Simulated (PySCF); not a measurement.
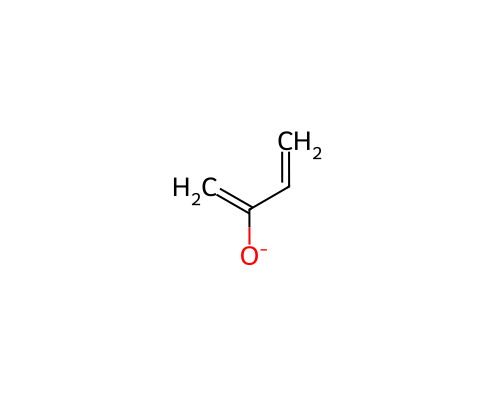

Structural formula above. The species has charge −1 and is a spin singlet. Computed geometry: PBE0-D3(BJ)/def2-SVP optimisation. No frequency run is at hand to confirm it as a minimum.

Describe the 3D structure.

The species is C4H5O(-). As SMILES it reads `C=CC(=C)[O-]`. It has no ring. Among its groups: alkene. The point group is Cs. All atoms lie on one plane. Coordination: 4 C trigonal planar.

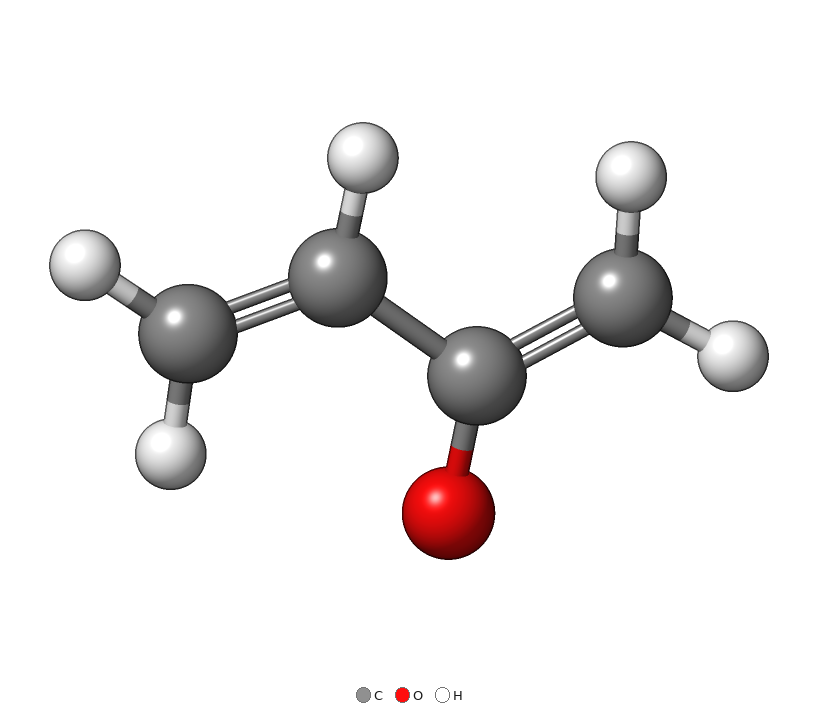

Time and hardware: the PBE0-D3(BJ)/def2-SVP geometry optimisation behind this (10 atoms in its input) needed 24 s on one thread (processor not recorded).
